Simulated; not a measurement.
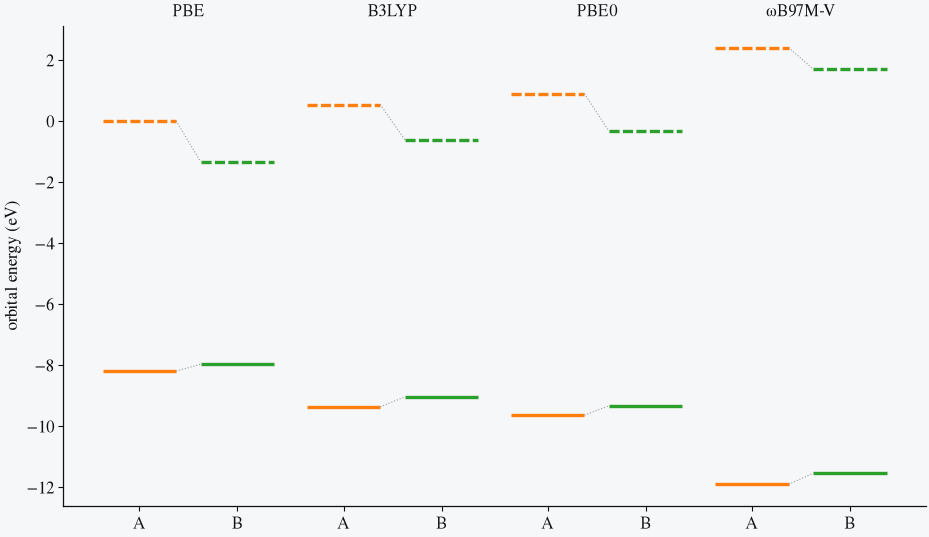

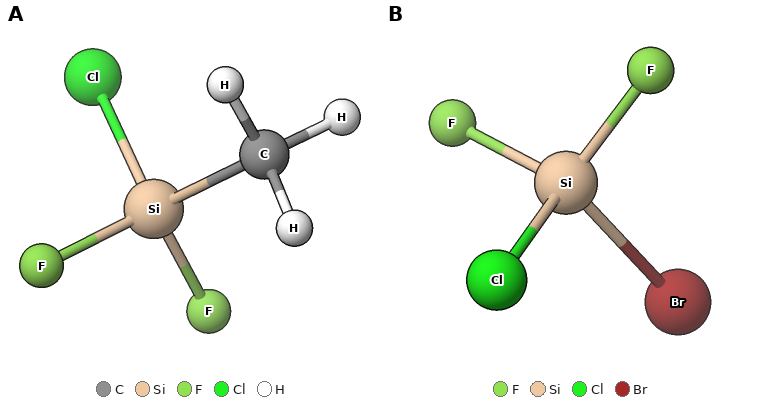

One change: A, CH₃ClF₂Si (SMILES C[Si](F)(F)Cl), becomes B, SiBrClF₂ (SMILES F[Si](F)(Cl)Br). CH₃ on Si is replaced by Br. HOMO (solid) and LUMO (dashed) computed in def2-TZVPP at PBE0-D4/def2-TZVP geometries, both minima by their frequencies, gas phase. Empty levels above zero depend strongly on the basis.

**What does the change do to HOMO and LUMO?**

PBE: the HOMO rises by 0.22 eV, the LUMO falls by 1.34 eV, and the separation goes from 8.20 to 6.64 eV. B3LYP: the HOMO rises by 0.32 eV, the LUMO falls by 1.15 eV, and the separation goes from 9.91 to 8.43 eV. PBE0: the HOMO rises by 0.31 eV, the LUMO falls by 1.22 eV, and the separation goes from 10.54 to 9.00 eV. ωB97M-V: the HOMO rises by 0.36 eV, the LUMO falls by 0.70 eV, and the separation goes from 14.31 to 13.25 eV.

**Do the functionals agree on the effect?**

They agree on the direction for both levels; the HOMO shift lies between 0.22 and 0.36 eV and the LUMO shift between −1.34 and −0.70 eV, while the separations themselves differ by up to 6.6 eV between functionals.
